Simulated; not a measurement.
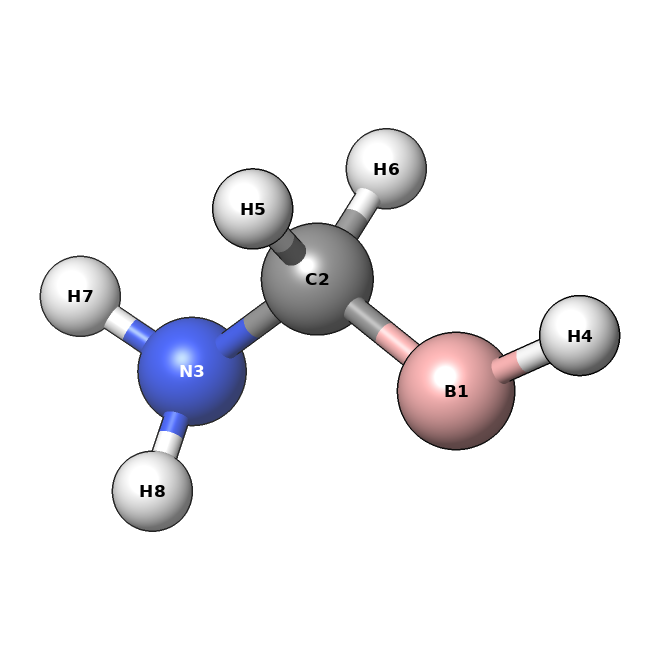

The species is neutral and a spin doublet. The geometry was computed by an optimisation with PBE0-D4/def2-TZVP. No frequency run is at hand to confirm it as a minimum.

Give these bond angles: C2–B1–H4, B1–C2–N3, B1–C2–H5, B1–C2–H6, N3–C2–H5, N3–C2–H6, H5–C2–H6, C2–N3–H7, C2–N3–H8, H7–N3–H8.

| angle | degrees |
| --- | --- |
| C2–B1–H4 | 127.3 |
| B1–C2–N3 | 118.9 |
| B1–C2–H5 | 98.0 |
| B1–C2–H6 | 109.8 |
| N3–C2–H5 | 114.8 |
| N3–C2–H6 | 110.3 |
| H5–C2–H6 | 103.5 |
| C2–N3–H7 | 112.0 |
| C2–N3–H8 | 111.0 |
| H7–N3–H8 | 108.4 |

Timing: the PBE0-D4/def2-TZVP relaxation behind this (8 atoms in its input) took 44 s of wall time on 2 threads of Arm Neoverse N1. The host was shared with other jobs. The program was a development build.
